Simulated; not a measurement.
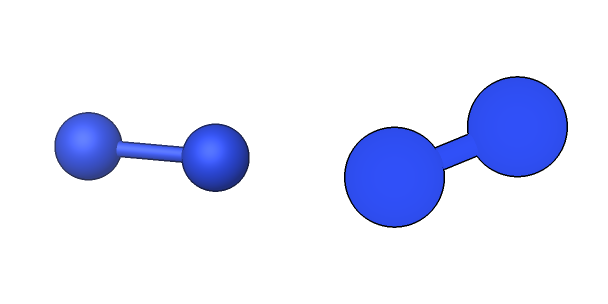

The same structure drawn twice, from different directions. Colours: nitrogen blue.

The computed structure is the end point of a PBE0-D4/def2-TZVP optimisation. No frequency run is at hand to confirm it as a minimum.

Describe the molecule.

It has 2 atoms: 2 nitrogen (N2). This geometry has D∞h symmetry.

The PBE0-D4/def2-TZVP relaxation behind this needed 2.8 s of wall time on one NVIDIA H100 GPU, with 3 threads (processor not recorded). Shared GPU; development build.
